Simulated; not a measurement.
# OCS (carbonyl sulfide) at wB97X/STO-3G

Aim: the electronic atomisation energy of OCS (carbonyl sulfide) at wB97X/STO-3G, from 4 runs. 

The calculation is run with an electronic-structure code.

47 further runs of the same task are left out: 6 that didn't finish, 41 set aside as unsound or not needed.

## 1. Starting point

OCS has 3 atoms, charge 0, and is taken as a singlet. SMILES: `O=C=S`. The coordinates come from a GFN2-xTB relaxation.

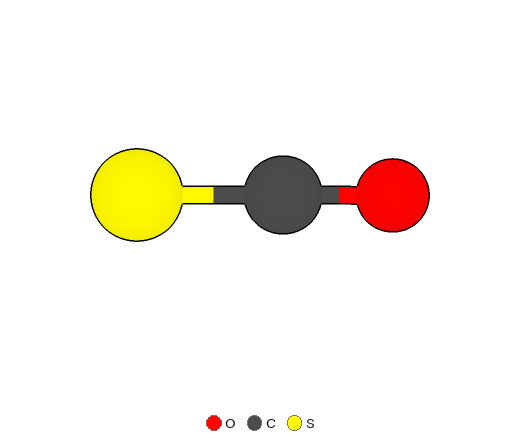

Viewed from a chosen angle; oxygen red, carbon dark grey, sulfur yellow.

## 2. The energy at wB97X/STO-3G

Contents of run.yaml:

```yaml
crystal:
  periodic: [false, false, false]
  atoms:
    - {symbol: O, position_ang: [0.917690, 0.682680, 0.579560]}
    - {symbol: C, position_ang: [0.092740, 0.066300, 0.058350]}
    - {symbol: S, position_ang: [-1.010430, -0.748980, -0.637910]}
basis:
  gaussian: {orbitals: STO-3G}
accuracy: high
hamiltonian: {xc: {name: wB97X}}
```

Started as:

```console
$ dft run run.yaml --threads 1 --pin off --max-ram 2610MiB --events-out events.jsonl --progress --plain --runs-dir runs
```

Log:

```text
Warning: RAYON_NUM_THREADS=1 ignored (pool sized by the plan → 1); use --threads N
Functional definition: wB97X
  name "wB97X"
  parameter omega = 0.3/bohr
  parameter cx = 0.157706
  parameter cx1 = 0.726479
  parameter cx2 = 1.04760
  parameter cx3 = -5.70635
  parameter cx4 = 13.2794
  parameter css1 = -4.33879
  parameter css2 = 18.2308
  parameter css3 = -31.7430
  parameter css4 = 17.2901
  parameter cos1 = 2.37031
  parameter cos2 = -11.3995
  parameter cos3 = 6.58405
  parameter cos4 = -3.78132
  exchange = spin_sum(e_x_unif_sr(omega)*poly(b97_u_x, 1 - cx, cx1, cx2, cx3, cx4)) + cx*exact_x_sr(omega)
      + exact_x_lr(omega)
  correlation = spin_sum(e_c_pw_same_spin*poly(b97_u_same, 1, css1, css2, css3, css4))
      + integral(e_c_pw_opposite_spin*poly(b97_u_opposite, 1, cos1, cos2, cos3, cos4))
325 factors; integrals over basis functions are off by at most 3.1e-8 eV
118 factors; integrals over basis functions are off by at most 7.1e-10 eV
mean field evaluation 1: about -13754.4218 eV, gradient 3.2e1 eV
mean field evaluation 2: about -13754.7570 eV, gradient 3.3e1 eV
mean field evaluation 4: about -13757.3221 eV, gradient 1.9e0 eV
mean field evaluation 8: about -13757.2964 eV, gradient 2.3e-2 eV
mean field evaluation 16: about -13757.2964 eV, gradient 1.8e-7 eV
mean field -13757.29644606 eV, -505.5713193622 hartree, gradient 2.6e-8 eV, S^2 0.000000; 0 other end points of the search recorded, 0 dependent functions left out
reference -13757.29644515 eV, -505.5713193288 hartree; 15, 15 occupied and 4, 4 virtual orbitals, 325 factors
Total energy: -13757.29644515 eV, -505.5713193288 hartree
```

Run time: 3.6 s. Hardware: 1 thread of Arm Neoverse V1, shared host; peak memory 0.2 GiB.

## 3. The C atom

Contents of run.yaml:

```yaml
crystal:
  periodic: [false, false, false]
  atoms:
    - symbol: C
      position_ang: [0.000000, 0.000000, 0.000000]
basis:
  gaussian: {orbitals: STO-3G}
magnetization: {spin_polarized: true, initial_magnetization: 2}
hamiltonian: {xc: {name: wB97X}}
accuracy: high
```

Run the same way, it converges to -37.34788 Eh (log not shown).

## 4. The O atom, same level

Contents of in.yaml:

```yaml
basis:
  gaussian: {orbitals: STO-3G}
crystal:
  periodic: [false, false, false]
  atoms:
    - {symbol: O, position_ang: [0.000000, 0.000000, 0.000000]}
magnetization: {spin_polarized: true, initial_magnetization: 2}
hamiltonian: {xc: {name: wB97X}}
accuracy: high
```

Started as:

```console
$ dft run in.yaml --threads 1 --pin off --max-ram 2610MiB --events-out events.jsonl --progress --plain --runs-dir runs
```

Log:

```text
Warning: RAYON_NUM_THREADS=1 ignored (pool sized by the plan → 1); use --threads N
[... 17 set-up lines as earlier in the session ...]
      + exact_x_lr(omega)
[... 1 set-up line as earlier in the session ...]
      + integral(e_c_pw_opposite_spin*poly(b97_u_opposite, 1, cos1, cos2, cos3, cos4))
15 factors; integrals over basis functions are off by at most 1.1e-9 eV
15 factors; integrals over basis functions are off by at most 3.1e-10 eV
mean field evaluation 1: about -2014.6300 eV, gradient 1.6e-9 eV
mean field evaluation 2: about -2014.6297 eV, gradient 5.9e-10 eV
mean field -2014.62968044 eV, -74.0362751911 hartree, gradient 0.0e0 eV, S^2 2.000000; 0 other end points of the search recorded, 0 dependent functions left out
reference -2014.62968021 eV, -74.0362751826 hartree; 5, 3 occupied and 0, 2 virtual orbitals, 15 factors
Total energy: -2014.62968021 eV, -74.0362751826 hartree
```

It took 0.75 s on 1 thread of Arm Neoverse V1, shared host; peak memory 0.13 GiB.

## 5. The S atom

Contents of molecule.yaml:

```yaml
crystal:
  periodic: [false, false, false]
  atoms:
    - symbol: S
      position_ang: [0.000000, 0.000000, 0.000000]
basis:
  gaussian:
    orbitals: STO-3G
magnetization:
  spin_polarized: true
  initial_magnetization: 2
hamiltonian:
  xc: {name: wB97X}
accuracy: high
```

Run the same way, it converges to -393.67757 Eh (log not shown).

## 6. Outcome

Level: wB97X/STO-3G.

| quantity | value |
| --- | --- |
| molecule: total energy | -505.57132 Eh |
| C atom: total energy | -37.34788 Eh |
| C atom: ⟨S²⟩ | 2.000 |
| O atom: total energy | -74.03628 Eh |
| O atom: ⟨S²⟩ | 2.000 |
| S atom: total energy | -393.67757 Eh |
| S atom: ⟨S²⟩ | 2.000 |
| electronic atomisation energy | 13.867 eV |

**Reading.** Taking the molecule apart into free atoms costs 13.87 eV (1338 kJ/mol), before zero-point energy and without spin-orbit coupling. In a minimal basis such a difference can be off by several eV, whatever the method.
